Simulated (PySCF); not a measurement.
```xyz
12

C     1.9374    1.8870    1.0104
C     1.4651    0.8839    0.5480
C     0.9961   -0.3588   -0.0102
O     1.7489   -1.2698   -0.2701
C    -0.4758   -0.4269   -0.2374
C    -1.3091    0.5786    0.0479
C    -0.9944   -1.6948   -0.8079
O    -2.1531   -1.9049   -1.0479
H     2.3287    2.7744    1.4159
H    -2.3655    0.4642   -0.1403
H    -0.9683    1.5123    0.4632
H    -0.2087   -2.4457   -0.9975
```

Geometry: GFN2-xTB.

Level of theory: PySCF, PBE0/pcSseg-1, SCF density, gas phase, non-relativistic.

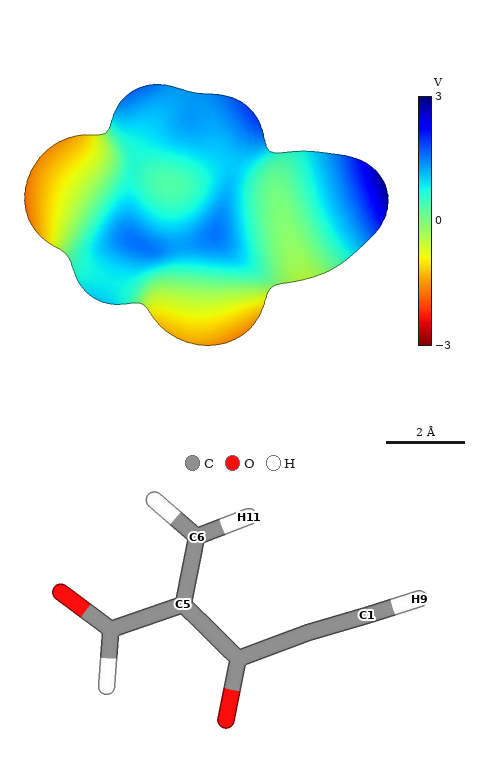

C$_{6}$H$_{4}$O$_{2}$. The electrostatic potential painted on the density surface at 0.004 e/bohr³, seen across its widest extent; red is negative and blue positive. The bare structure is drawn below in the same view.

Question: Where is the surface potential most negative and most positive?

Answer: The most negative region (about −1.7 V) lies over O8, the most positive (about +2.8 V) over H9. O8 is a likely acceptor of a hydrogen bond.

Timing: the PBE0/pcSseg-1 NMR shielding run behind this (12 atoms in its input) took 36 s on one thread of Arm Neoverse N1, with a peak memory of 0.72 GiB. The host was shared with other jobs, which can slow a run.
